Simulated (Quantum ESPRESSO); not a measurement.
# ZnS and CdS mixed: the bands of ZnCd₇S₈

An alloy of ZnS and CdS with 87.5 % of CdS (ZnCd₇S₈, 16 atoms in one periodic arrangement; its atoms are relaxed, its cell lies between those of the end members). It has the zinc-blende structure, where CdS usually takes the wurtzite one. Each dot is a level of the alloy's cell, equal ones taken together; its area is the share that it holds at that wave vector k of the small cell. Calculated in Quantum ESPRESSO with the LDA functional (a plane-wave cutoff of 544 eV and 4 × 4 × 4 k-points). Zero is the highest filled state on the path.

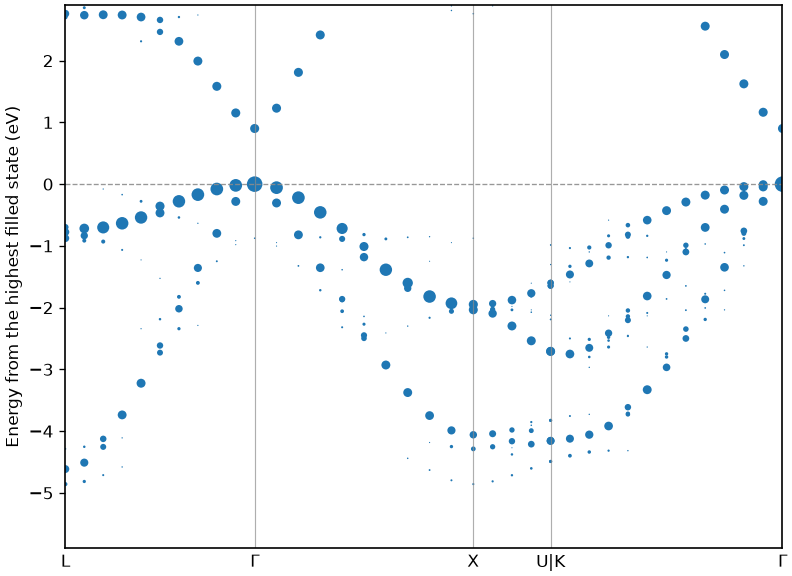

Listed are the band edges at the labelled points, among levels that hold over a fifth of a state. Levels within 0.08 eV are counted together, so the share can exceed one. Of the labelled points, Γ has the lowest empty level, at 0.90 eV.

| point | highest filled level (eV) | small-cell states held | lowest empty level (eV) | small-cell states held  |
| --- | --- | --- | --- | --- |
| L | −0.70 | 1.24 | 2.71 | 0.97 |
| Γ | 0.00 | 2.90 | 0.90 | 0.99 |
| X | −1.95 | 1.00 | 3.30 | 0.96 |
| U | −1.60 | 0.93 | 3.97 | 0.88 |
| K | −1.60 | 0.93 | 3.97 | 0.88 |

Semilocal gaps are too small as a rule, and one small cell can't show the smooth broadening of a true random alloy. Spin–orbit coupling is left out.

Wall times in the study that this comes from, which may hold more runs than are used here (Quantum ESPRESSO's pw.x, LDA, ZnCd7S8, 16 atoms, cutoff 544.2 eV), all on 8 MPI ranks of Arm Neoverse V1, shared host:

| run | k-mesh | wall time |
| --- | --- | --- |
| SCF | 4×4×4 | 69 s |
| bands at fixed density | – | 5.5 min |

Each time is that of one step. Some steps read the files of earlier runs, which need not all be listed here.

[This study's Quantum ESPRESSO runs used version 7.5.]
